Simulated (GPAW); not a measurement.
**V2NS2 MXene monolayer: simulated STM images**

What would a tunnelling microscope show on V2NS2 MXene monolayer?

Program: GPAW 26.7.0. Level of theory: GPAW, PAW setups; layer in a repeated cell with vacuum, relaxation of atoms and in-plane cell, in the first sound run; inputs show where later runs differ. Results are calculated unless marked as measured.

## Step 1: The starting structure

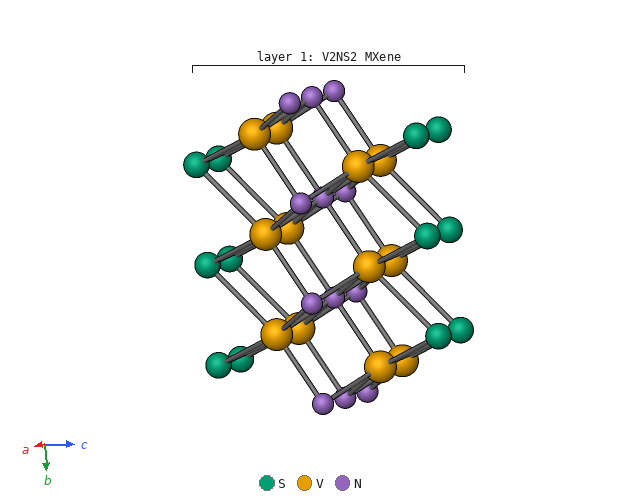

Start, viewed from the side, with the c axis across the page; sulfur teal, vanadium orange, nitrogen purple. 2×3×1 cells are drawn. Some periodic images of atoms are drawn too.

The cell holds 5 atoms: 2 S, 2 V and 1 N. Cell: a = 2.941 Å, b = 2.941 Å, c = 23.789 Å, α = 90.0°, β = 90.0°, γ = 120.0°. Vacuum lies along c.

## Step 2: Relaxing the atoms

Forces are removed first; all later runs use this geometry.

Contents of run.py:

```python
import json
import numpy as np
from ase import Atoms
from ase.filters import FrechetCellFilter
from ase.optimize import BFGS
from gpaw import GPAW, PW

slab = Atoms(
    ['S', 'V', 'N', 'V', 'S'],
    positions=[
        [-0.00000, 1.69779, 9.00000],
        [1.47033, 0.84889, 10.73432],
        [0.00000, 0.00000, 11.89462],
        [-0.00000, 1.69779, 13.05492],
        [1.47033, 0.84889, 14.78924]],
    cell=[[2.94065, 0.0, 0.0], [-1.47033, 2.54668, 0.0], [0.0, 0.0, 23.7892]],
    pbc=[True, True, True],
    magmoms=[0.0, 2.0, 0.0, 2.0, 0.0])

slab.calc = GPAW(mode=PW(600), xc='PBE', kpts={'size': (12, 12, 1), 'gamma': True},
                 occupations={'name': 'fermi-dirac', 'width': 0.05}, nbands='160%',
                 convergence={'density': 1e-05}, maxiter=200,
                 symmetry={'tolerance': 1e-3}, txt='slab.txt')
result = {}
# The in-plane cell is free; stress needs a cell that repeats along all three vectors
path = []
opt = BFGS(FrechetCellFilter(slab, mask=[1, 1, 0, 0, 0, 1]), maxstep=0.2)
opt.attach(lambda: path.append((slab.get_potential_energy(), slab.positions.tolist(), slab.get_forces().tolist())))
result['relaxed'] = bool(opt.run(fmax=0.02, steps=45))
result['path'] = path
result['cell'] = slab.cell.tolist()
print('in-plane lattice', slab.cell.cellpar().round(4)[[0, 1, 5]])
energy = slab.get_potential_energy()
fermi = slab.calc.get_fermi_level()
v = slab.calc.get_electrostatic_potential().mean((0, 1)) - fermi
n = slab.calc.get_pseudo_density().mean((0, 1))
L = slab.cell[2, 2]
z = np.arange(len(v)) * L / len(v)
low, high = slab.positions[:, 2].min(), slab.positions[:, 2].max()
below, above = np.interp([low - 6.8, high + 6.8], z, v)
slopes = [np.interp(x, z, np.gradient(v, z)) for x in (low - 6.8, high + 6.8)]
eps = np.array([[slab.calc.get_eigenvalues(k, s) for k in range(len(slab.calc.get_ibz_k_points()))]
                for s in range(slab.calc.get_number_of_spins())]) - fermi
top, bottom = eps[eps < 0].max(), eps[eps > 0].min()
dipole = slab.get_dipole_moment()[2]
print(f'energy {energy:.4f} eV, Fermi level {fermi:.4f} eV, dipole {dipole:.5f} e A')
print(f'potential 6.8 A off the faces, from the Fermi level: lower {below:.4f} eV, upper {above:.4f} eV')
print(f'slope of the potential there: lower {slopes[0]:.5f}, upper {slopes[1]:.5f} eV/A')
print(f'nearest levels on the mesh: {top:.4f} and {bottom:.4f} eV')
print('magnetic moment', round(slab.get_magnetic_moment(), 3))
result.update(energy=energy, fermi=fermi, dipole=dipole, below=below, above=above, slopes=slopes, edges=[top, bottom],
              z=z.tolist(), v=v.tolist(), n=n.tolist(), positions=slab.positions.tolist(),
              forces=slab.get_forces(apply_constraint=False).tolist(), moments=slab.get_magnetic_moments().tolist())
json.dump(result, open('result.json', 'w'))
```

Started as:

```console
> OMP_NUM_THREADS=1 OPENBLAS_NUM_THREADS=1 python run.py
```

The program printed:

```text
Step          Energy          fmax
BFGS:    0      -37.613674        1.351793
BFGS:    1      -37.670489        1.138008
BFGS:    2      -37.789001        1.115334
BFGS:    3      -37.819276        0.787236
BFGS:    4      -37.923607        0.393557
BFGS:    5      -37.966793        1.794909
BFGS:    6      -38.044822        0.288674
BFGS:    7      -38.065732        0.241870
BFGS:    8      -38.087358        0.173710
BFGS:    9      -38.090865        0.142711
BFGS:   10      -38.100869        0.016757
in-plane lattice [  3.0621   3.0621 120.0001]
energy -38.0888 eV, Fermi level -0.4049 eV, dipole 0.00051 e A
potential 6.8 A off the faces, from the Fermi level: lower 5.3122 eV, upper 5.3097 eV
slope of the potential there: lower 0.00043, upper 0.00060 eV/A
nearest levels on the mesh: -0.0215 and 0.0015 eV
magnetic moment -0.0
```

It took 41 min on 1 thread of Arm Neoverse V1, shared host; peak memory 0.66 GiB.

Numbers from this step:

| Property | Result |
| --- | --- |
| dipole along the normal | 5.11e-4 e·Å |
| levels nearest the Fermi level on the mesh | -0.02149, 0.001523 eV from the Fermi level |
| sum of the site moments | 0 μB |

The electrostatic potential energy of an electron (without an applied field's), less the Fermi level, planar mean oscillates, so the rows of the table below give means over windows of 1.41 Å about each position, cut where the curve ends. Its maxima inside the range that stand out by 2 % of the span (Å: eV): 10.0: -4.95, 11.5: -9.65, 12.3: -9.66, 13.7: -4.95. Its minima: 9.3: -20.8, 10.8: -16.8, 11.9: -15.3, 13.0: -16.8, 14.5: -20.8.

Electrostatic potential energy of an electron (without an applied field's), less the Fermi level, planar mean against z; means over each step:

| z (Å) | electrostatic potential energy of an electron (without an applied field's), less the Fermi level, planar mean (eV) |
| --- | --- |
| 0.70 | 5.31 |
| 2.11 | 5.31 |
| 3.52 | 5.31 |
| 4.93 | 5.31 |
| 6.34 | 5.30 |
| 7.75 | 4.35 |
| 9.16 | -11.2 |
| 10.57 | -11.2 |
| 11.98 | -11.8 |
| 13.39 | -10.6 |
| 14.80 | -9.97 |
| 16.21 | 4.76 |
| 17.62 | 5.30 |
| 19.03 | 5.31 |
| 20.44 | 5.31 |
| 21.85 | 5.31 |
| 23.26 | 5.31 |

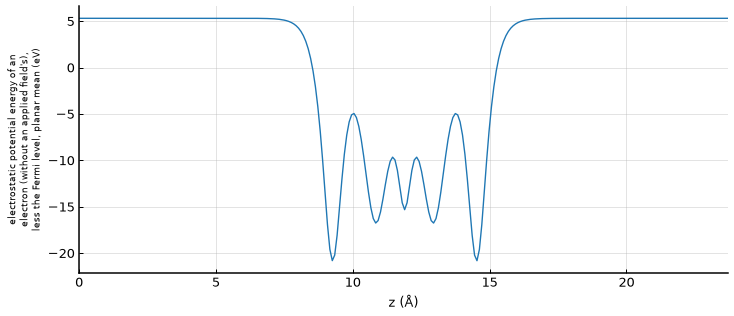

Electrostatic potential energy of an electron (without an applied field's), less the Fermi level, planar mean against z.

Pseudo valence density, planar mean against z:

| z (Å) | pseudo valence density, planar mean (e/Å³) |
| --- | --- |
| 6 | 1.0e-4 |
| 8 | 0.0592 |
| 10 | 0.444 |
| 12 | 0.774 |
| 14 | 0.488 |
| 16 | 0.0300 |
| 18 | 5.2e-5 |

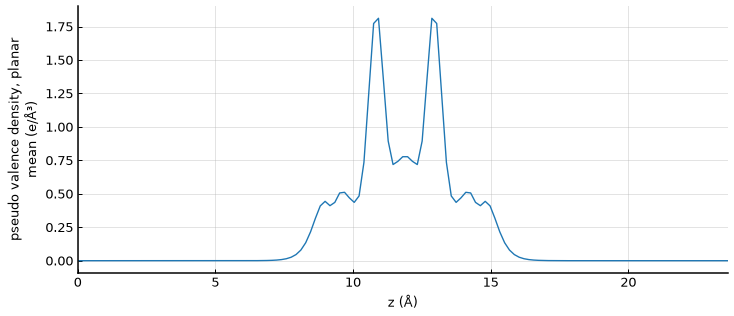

Pseudo valence density, planar mean, plotted against z.

The relaxation lowered the energy of the cell by 0.487 eV (energies extrapolated to zero smearing; the optimiser's log prints free energies). The largest force left on a free atom is 0.017 eV/Å.

## Step 3: Plane waves, PBE

With the geometry fixed, the planar mean of the potential gives the vacuum level on each side.

This step: GPAW, PAW setups; slab in vacuum (GPAW 26.7.0).

The cell differs from the one that the last finished run ended in (c 23.789 → 23.268 Å).

Contents of run.py:

```python
import json
import numpy as np
from ase import Atoms
from ase.dft.stm import STM
from gpaw import GPAW, PW

slab = Atoms(
    ['S', 'V', 'N', 'V', 'S'],
    positions=[
        [0.00000, 1.76791, 9.00000],
        [1.53106, 0.88395, 10.58022],
        [-0.00000, -0.00000, 11.63393],
        [0.00000, 1.76791, 12.68763],
        [1.53106, 0.88395, 14.26785]],
    cell=[[3.06211, 0.0, 0.0], [-1.53106, 2.65187, 0.0], [0.0, 0.0, 23.2679]],
    pbc=[True, True, False],
    magmoms=[0.0, 2.0, 0.0, 2.0, 0.0])

slab.calc = GPAW(mode=PW(500), xc='PBE', kpts={'size': (12, 12, 1), 'gamma': True},
                 occupations={'name': 'fermi-dirac', 'width': 0.05}, nbands='160%',
                 convergence={'density': 1e-05}, maxiter=200,
                 poissonsolver={'dipolelayer': 'xy'},
                 symmetry={'tolerance': 1e-3}, txt='slab.txt')
result = {}
energy = slab.get_potential_energy()
fermi = slab.calc.get_fermi_level()
v = slab.calc.get_electrostatic_potential().mean((0, 1)) - fermi
n = slab.calc.get_pseudo_density().mean((0, 1))
L = slab.cell[2, 2]
z = np.arange(len(v)) * L / len(v)
low, high = slab.positions[:, 2].min(), slab.positions[:, 2].max()
below, above = np.interp([low - 6.8, high + 6.8], z, v)
slopes = [np.interp(x, z, np.gradient(v, z)) for x in (low - 6.8, high + 6.8)]
eps = np.array([[slab.calc.get_eigenvalues(k, s) for k in range(len(slab.calc.get_ibz_k_points()))]
                for s in range(slab.calc.get_number_of_spins())]) - fermi
top, bottom = eps[eps < 0].max(), eps[eps > 0].min()
dipole = slab.get_dipole_moment()[2]
print(f'energy {energy:.4f} eV, Fermi level {fermi:.4f} eV, dipole {dipole:.5f} e A')
print(f'potential 6.8 A off the faces, from the Fermi level: lower {below:.4f} eV, upper {above:.4f} eV')
print(f'slope of the potential there: lower {slopes[0]:.5f}, upper {slopes[1]:.5f} eV/A')
print(f'nearest levels on the mesh: {top:.4f} and {bottom:.4f} eV')
print('magnetic moment', round(slab.get_magnetic_moment(), 3))
result.update(energy=energy, fermi=fermi, dipole=dipole, below=below, above=above, slopes=slopes, edges=[top, bottom],
              z=z.tolist(), v=v.tolist(), n=n.tolist(), positions=slab.positions.tolist(),
              forces=slab.get_forces(apply_constraint=False).tolist(), moments=slab.get_magnetic_moments().tolist())

# Images need the states of the whole zone, up to time reversal
slab.calc = slab.calc.fixed_density(symmetry={'point_group': False}, txt='states.txt', nbands='250%',
                                    convergence={'bands': 'CBM+1.8'})
stm = STM(slab)
result['stm'] = []
for bias in [-2.0, -1.0, 1.5]:
    height = high + 4.0
    current = stm.get_averaged_current(bias, height)
    x, y, h = stm.scan(bias, current)
    i, f = divmod(height / L * stm.ldos.shape[2], 1)
    I = abs((1 - f) * stm.ldos[:, :, int(i)] + f * stm.ldos[:, :, int(i) + 1])
    print(f'bias {bias} V: mean current at 4.0 A {current:.4e}, corrugation {np.ptp(h):.4f} A')
    result['stm'].append(dict(bias=bias, current=current, h=(h - high).tolist(), I=I.tolist()))
json.dump(result, open('result.json', 'w'))
```

The program printed:

```text
energy -37.6615 eV, Fermi level -0.2941 eV, dipole -0.00072 e A
potential 6.8 A off the faces, from the Fermi level: lower 5.3056 eV, upper 5.3204 eV
slope of the potential there: lower 0.00012, upper -0.00012 eV/A
nearest levels on the mesh: -0.0222 and 0.0021 eV
magnetic moment -0.0
bias -2.0 V: mean current at 4.0 A 3.6096e-06, corrugation 0.1234 A
bias -1.0 V: mean current at 4.0 A 1.5069e-06, corrugation 0.0979 A
bias 1.5 V: mean current at 4.0 A 1.1750e-05, corrugation 0.0366 A
```

Elapsed: 10 min, on 1 thread; peak memory 1.2 GiB.

This step gave:

| Property | Result |
| --- | --- |
| dipole along the normal | -7.23e-4 e·Å |
| levels nearest the Fermi level on the mesh | -0.02220, 0.002061 eV from the Fermi level |
| upper work function | 5.320 eV |
| lower work function | 5.306 eV |
| corrugation -2 | 0.1234 Å |
| corrugation -1 | 0.09794 Å |
| corrugation 1.5 | 0.03663 Å |

The electrostatic potential energy of an electron (without an applied field's), less the Fermi level, planar mean oscillates, so the rows of the table below give means over windows of 1.45 Å about each position, cut where the curve ends. Its maxima inside the range that stand out by 2 % of the span (Å: eV): 9.8: -4.97, 11.2: -9.76, 12.0: -9.76, 13.5: -4.96. Its minima: 9.0: -20.8, 10.6: -16.7, 11.6: -15.4, 12.7: -16.7, 14.3: -20.8.

The electrostatic potential energy of an electron (without an applied field's), less the Fermi level, planar mean by z; means over each step:

| z (Å) | electrostatic potential energy of an electron (without an applied field's), less the Fermi level, planar mean (eV) |
| --- | --- |
| 0.72 | 5.31 |
| 2.17 | 5.31 |
| 3.62 | 5.31 |
| 5.07 | 5.30 |
| 6.52 | 5.26 |
| 7.97 | 0.969 |
| 9.42 | -11.6 |
| 10.87 | -13.2 |
| 12.32 | -13.3 |
| 13.77 | -11.5 |
| 15.22 | 0.0955 |
| 16.67 | 5.26 |
| 18.12 | 5.32 |
| 19.57 | 5.32 |
| 21.02 | 5.32 |
| 22.47 | 5.32 |

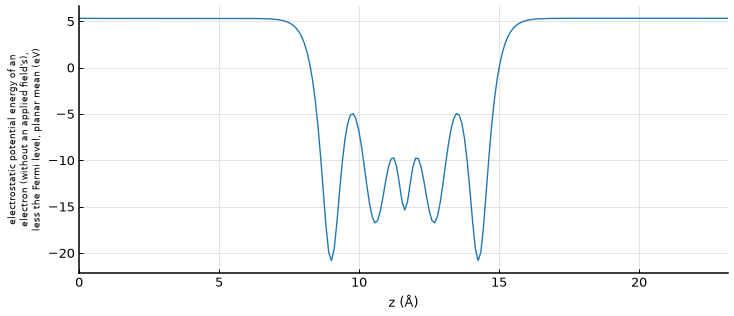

Electrostatic potential energy of an electron (without an applied field's), less the Fermi level, planar mean against z.

Table of pseudo valence density, planar mean by z:

| z (Å) | pseudo valence density, planar mean (e/Å³) |
| --- | --- |
| 5.0 | 1.1e-5 |
| 7.5 | 0.0276 |
| 10.0 | 0.552 |
| 12.5 | 1.54 |
| 15.0 | 0.257 |
| 17.5 | 1.1e-4 |

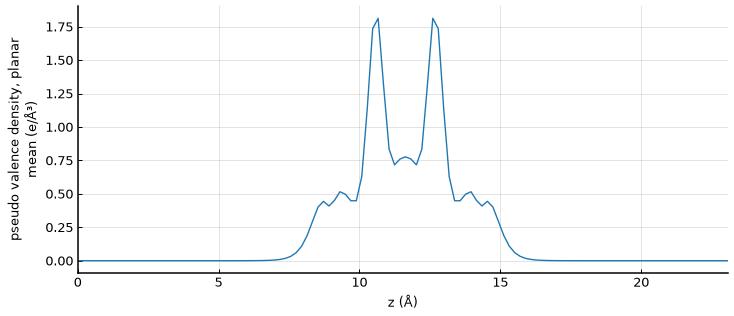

Pseudo valence density, planar mean against z.

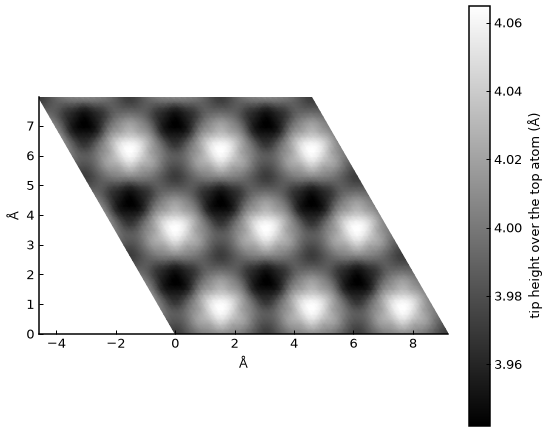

Tip height over the top atom over a1 and a2. Sample bias -2 V, constant current at the mean current 4.0 Å over the top atom. The cell is repeated, with its origin at the lower left corner.

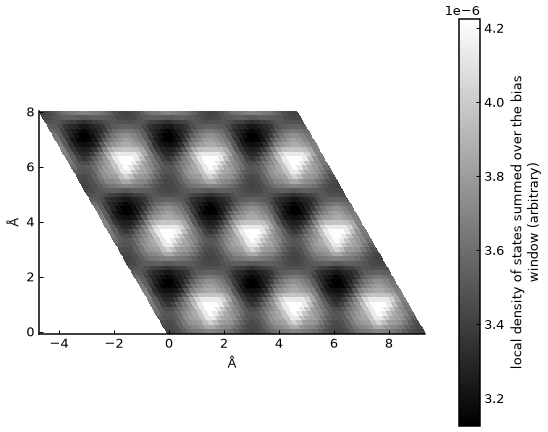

Local density of states summed over the bias window over a1 and a2. Sample bias -2 V, constant height 4.0 Å over the top atom. The cell is repeated, with its origin at the lower left corner.

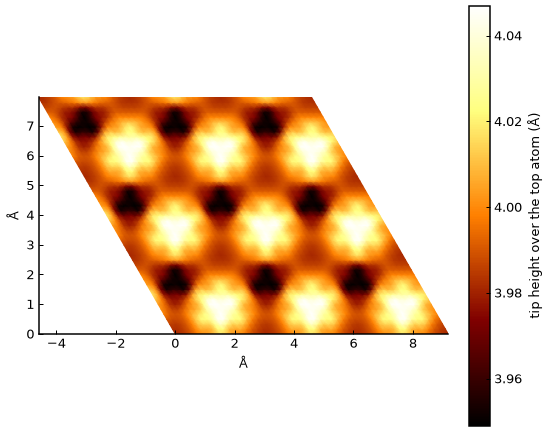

Tip height over the top atom over a1 and a2. Sample bias -1 V, constant current at the mean current 4.0 Å over the top atom. The cell is repeated, with its origin at the lower left corner.

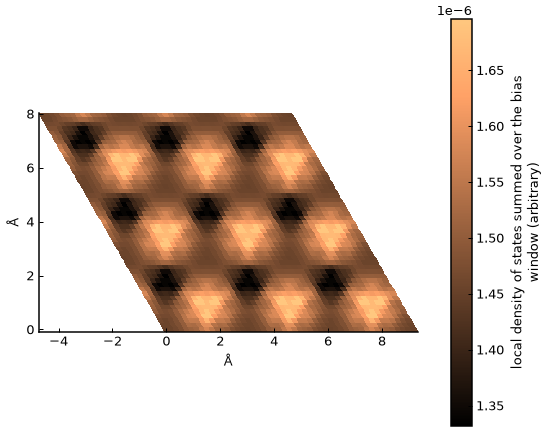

Local density of states summed over the bias window over a1 and a2. Sample bias -1 V, constant height 4.0 Å over the top atom. The cell is repeated, with its origin at the lower left corner.

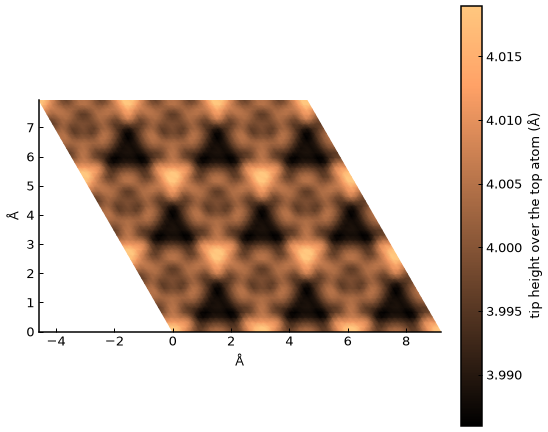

Tip height over the top atom over a1 and a2. Sample bias 1.5 V, constant current at the mean current 4.0 Å over the top atom. The cell is repeated, with its origin at the lower left corner.

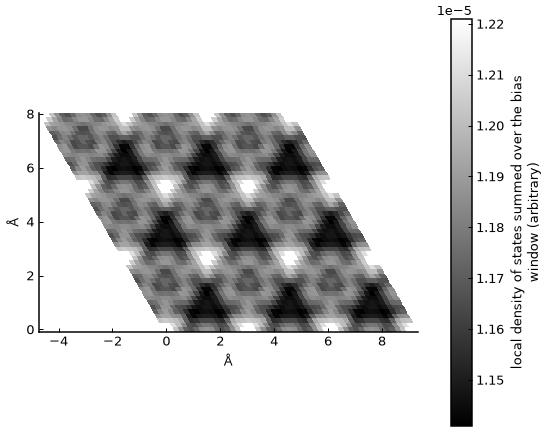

Local density of states summed over the bias window over a1 and a2. Sample bias 1.5 V, constant height 4.0 Å over the top atom. The cell is repeated, with its origin at the lower left corner.

The potential is flat to 1.2e-4 eV/Å where it is read, so the vacuum is wide enough.

## Step 4: A changed run

One more run, with changed settings.

run.py: that of step 3 with these lines changed.

```diff
@@ -3,3 +3,2 @@
 from ase import Atoms
-from ase.dft.stm import STM
 from gpaw import GPAW, PW
@@ -18,5 +17,5 @@
 
-slab.calc = GPAW(mode=PW(500), xc='PBE', kpts={'size': (12, 12, 1), 'gamma': True},
+slab.calc = GPAW(mode=PW(60), xc='PBE', kpts={'size': (12, 12, 1), 'gamma': True},
                  occupations={'name': 'fermi-dirac', 'width': 0.05}, nbands='160%',
-                 convergence={'density': 1e-05}, maxiter=200,
+                 convergence={'density': 1e-05}, maxiter=75,
                  poissonsolver={'dipolelayer': 'xy'},
@@ -45,16 +44,2 @@
               forces=slab.get_forces(apply_constraint=False).tolist(), moments=slab.get_magnetic_moments().tolist())
-
-# Images need the states of the whole zone, up to time reversal
-slab.calc = slab.calc.fixed_density(symmetry={'point_group': False}, txt='states.txt', nbands='250%',
-                                    convergence={'bands': 'CBM+1.8'})
-stm = STM(slab)
-result['stm'] = []
-for bias in [-2.0, -1.0, 1.5]:
-    height = high + 4.0
-    current = stm.get_averaged_current(bias, height)
-    x, y, h = stm.scan(bias, current)
-    i, f = divmod(height / L * stm.ldos.shape[2], 1)
-    I = abs((1 - f) * stm.ldos[:, :, int(i)] + f * stm.ldos[:, :, int(i) + 1])
-    print(f'bias {bias} V: mean current at 4.0 A {current:.4e}, corrugation {np.ptp(h):.4f} A')
-    result['stm'].append(dict(bias=bias, current=current, h=(h - high).tolist(), I=I.tolist()))
 json.dump(result, open('result.json', 'w'))
```

The program printed:

```text
energy 267.9503 eV, Fermi level 0.8020 eV, dipole -0.00081 e A
potential 6.8 A off the faces, from the Fermi level: lower 8.7220 eV, upper 8.7406 eV
slope of the potential there: lower -0.32694, upper 0.32699 eV/A
nearest levels on the mesh: -0.0980 and 0.0274 eV
magnetic moment -0.0
```

The job ended after 25 s (1 thread; peak memory 0.13 GiB).

The run finished. A setting was moved off its sound value on purpose, so it serves as a test and not as the result.

The fault put into the input: a cutoff far too low (ecut = 60).

The two runs compared:

| quantity | this run | sound run | difference |
| --- | --- | --- | --- |
| sum of the site moments (μB) | -1.046e-5 | -6.076e-6 | -4.4e-6 |

## Step 5: Summary of results

| Quantity | Value |
| --- | --- |
| work function, upper and lower face | 5.320 and 5.306 eV |
| dipole along the normal | -7.2e-4 e Å |
| corrugation at -2 V | 0.123 Å |
| corrugation at -1 V | 0.0979 Å |
| corrugation at 1.5 V | 0.0366 Å as printed, 0.025 Å or less without short-wave noise |

What this shows: At 1.5 V GPAW's map carries short-wave noise, which can't be real at this height: without waves under 1.5 Å it spans 0.025 Å against 0.037 Å printed. The reading below uses the filtered value, which may still be too high. The corrugation at constant current is largest at -2 V, where the tip height varies by 0.12 Å over the cell. Negative sample bias images filled states, positive bias empty ones. The images are of Tersoff-Hamann type: an s-wave tip, no tip-sample forces, heights closer than in a microscope. The starting lattice was a guess from atomic radii; the relaxation moved it by 4 %. The small printed dipole stands for a step of 16 meV from the lower to the upper face, and the probes find 15 meV; values this small are near the numerical noise of both. One magnetic start was tried; another order may lie lower. The layer's cell and atoms come from the relaxation; spin-orbit coupling and temperature are left out.

[Logs are printed without paths, hosts, clocks, repeated set-up lines and the standing remarks that a program may print on its own settings, such as how far it seeks lower states.]

[Hosts, paths, dates, database ids (printed as entryN), source tags and the programs' standing remarks are cut or masked in the printed files.]
